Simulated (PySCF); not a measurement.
## Electronic structure of C5H11FOSi (SMILES FC[C@H]1C[SiH2]CCO1) in real space

| atom | x (Å) | y (Å) | z (Å) |
| --- | --- | --- | --- |
| F | 3.3083 | -0.5712 | -0.4492 |
| C | 2.2945 | -0.0447 | 0.3288 |
| C | 0.8090 | -0.2464 | -0.0757 |
| C | 0.5467 | -1.7540 | -0.2448 |
| Si | -1.2824 | -1.8311 | -0.7245 |
| C | -2.1811 | -0.4799 | 0.2810 |
| C | -1.2108 | 0.6273 | 0.4635 |
| O | 0.0641 | 0.3526 | 0.8886 |
| H | 2.5669 | 0.9780 | 0.5352 |
| H | 2.4197 | -0.4020 | 1.3695 |
| H | 0.6796 | 0.2939 | -1.0575 |
| H | 1.2619 | -2.1744 | -0.9693 |
| H | 0.7419 | -2.3227 | 0.6042 |
| H | -1.8684 | -3.1885 | -0.4747 |
| H | -1.4789 | -1.4373 | -2.1035 |
| H | -3.2396 | -0.1721 | 0.0364 |
| H | -2.2102 | -0.8230 | 1.3162 |
| H | -1.6930 | 1.2419 | 1.1812 |
| H | -1.0156 | 1.1689 | -0.4310 |

Geometry: GFN2-xTB, MD frame at 250 fs, 400 K.

Level of theory: PBE0/pcSseg-1, SCF density, gas phase, non-relativistic in PySCF.

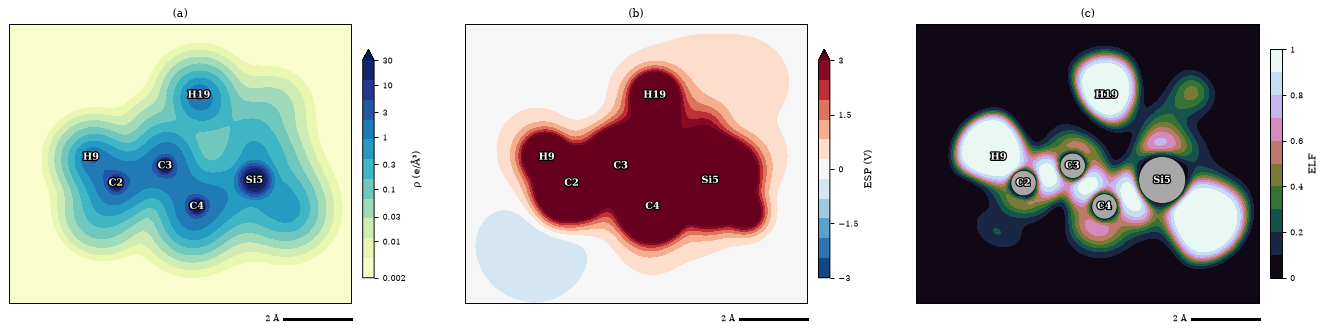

Figure 1. (a) electron density; (b) molecular electrostatic potential; (c) ELF on the plane of atoms C2, C3 and C4. Grey discs cover the atomic cores in the ELF map.

Question: What do the fields say about this system?

Answer: The plane passes through C, Si and H nuclei.
C–Si (1.89 Å): the density is about 0.93 e/Å³ at the midpoint; the ELF peaks at about 0.95 between the atoms: a shared electron pair.
C–C (1.54 Å): ρ is about 1.6 e/Å³ halfway; the ELF peaks at about 0.95 between the atoms, as expected for localised, covalent bonding.
In this plane, outside the dense part of the molecule, the potential is most negative (−0.7 V) near F1, which lies off the plane.

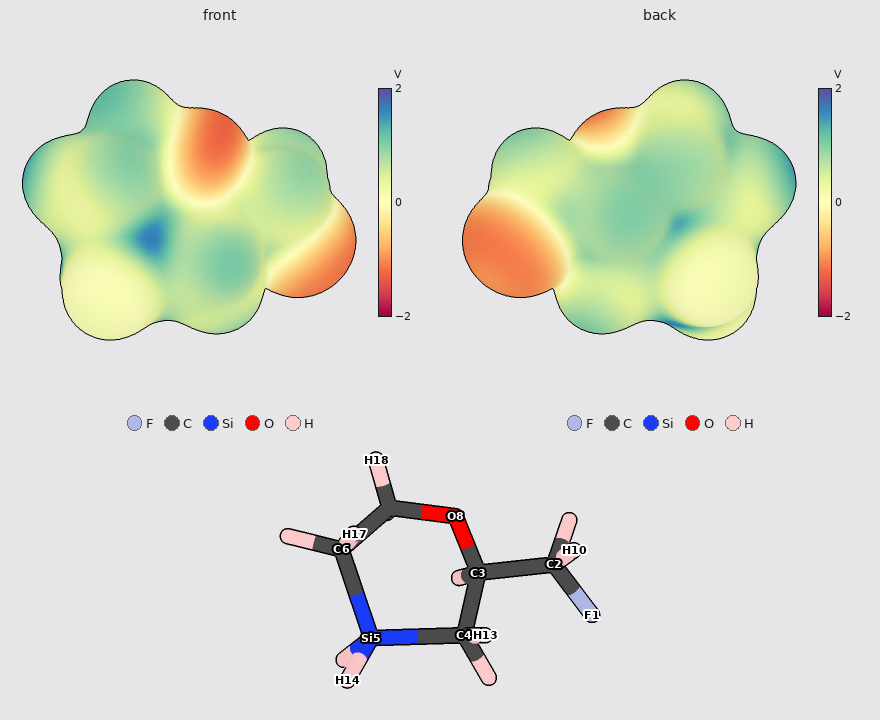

Figure 2. The electrostatic potential painted on the density surface at 0.004 e/bohr³, seen from the front and from behind; the colour scale runs from red (negative) to blue (positive). The bare structure is drawn below in the same view.

Question: Where is the surface potential most negative and most positive?

Answer: The most negative region (about −1.2 V) lies over O8, the most positive (about +1.5 V) over Si5. O8 is a likely acceptor of a hydrogen bond.

Question: What dipole moment does the calculation give?

Answer: Its dipole moment is 1.84 D.

Cost: the PBE0/pcSseg-1 NMR shielding run behind this (19 atoms in its input) needed 30 s on one thread of Arm Neoverse V2, with a peak memory of 0.82 GiB. The host was shared with other jobs, which can slow a run.
